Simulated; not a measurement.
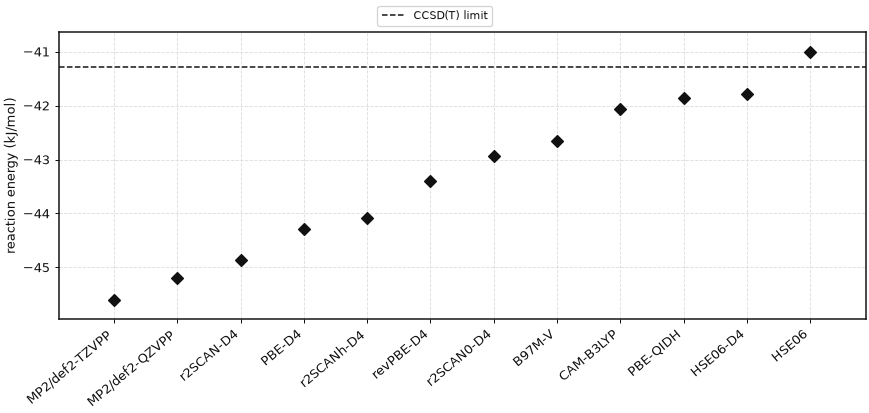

Electronic reaction energy of AlSiH₃ClF (F[SiH2][AlH][Cl]) + C₃H₁₀OSi (CO[SiH](C)C) → C₂H₉FSi₂ (C[SiH](C)[SiH2]F) + CH₄AlClO (C[O][AlH][Cl]) (SMILES in brackets) at several levels (functionals in def2-TZVPP unless a basis is named), isolated molecules at PBE0-D4 triple-zeta geometries, minima by their frequencies, no zero-point or thermal terms. The line is frozen-core CCSD(T) at the basis limit (MP2 extrapolated from triple and quadruple zeta, plus CCSD(T) less MP2 in a smaller set). PBE-QIDH holds a correlation term that converges slowly with the basis, so part of the distance to the limit is basis error. No dispersion term is added to CAM-B3LYP, PBE-QIDH and HSE06. The distance of MP2/def2-TZVPP and MP2/def2-QZVPP to the limit includes basis error.

> What do zero-point energy and temperature add?

Zero-point change 1.0 kJ/mol; at 298.15 K and 1 bar the CCSD(T) limit plus thermal terms gives an enthalpy of reaction of −40.4 and a free energy of −39.1 kJ/mol (harmonic PBE0-D4 modes, ideal gas).

> What range do the values span, the line included?

From −45.6 kJ/mol (MP2/def2-TZVPP) to −41.0 kJ/mol (HSE06).

Note: one conformer of each flexible molecule.
